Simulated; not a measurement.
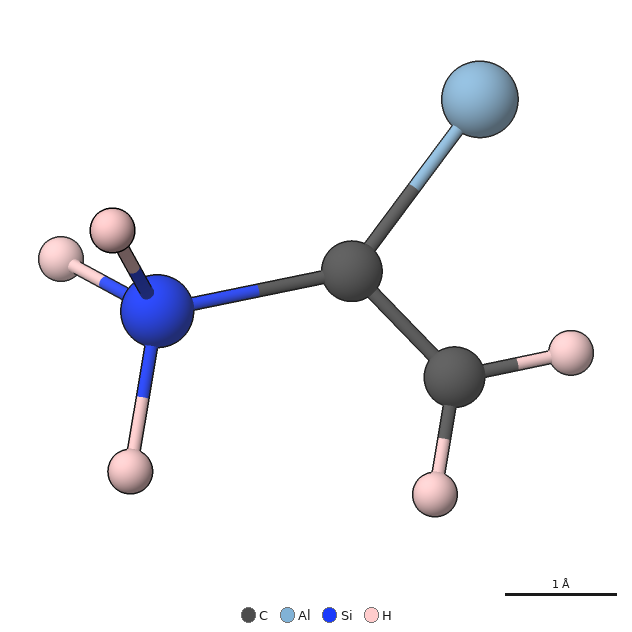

A ball-and-stick model of a molecule.

Computed geometry: PBE0-D4/def2-TZVP optimisation. No frequency run is at hand to confirm it as a minimum.

Q: Count the atoms of each element.

A: C₂H₅AlSi, 9 atoms: 2 carbon, 5 hydrogen, 1 aluminium and 1 silicon.

Q: How many bonds of each kind are drawn?

A: 3 Si–H, 2 C–H, 1 C–C, 1 C–Al, 1 C–Si. Sticks follow a distance rule.

Cost: the PBE0-D4/def2-TZVP run behind this (9 atoms in its input) took 29 s of wall time on 2 threads of Arm Neoverse V2. The host was shared, so the time is rough. The program was a development build.
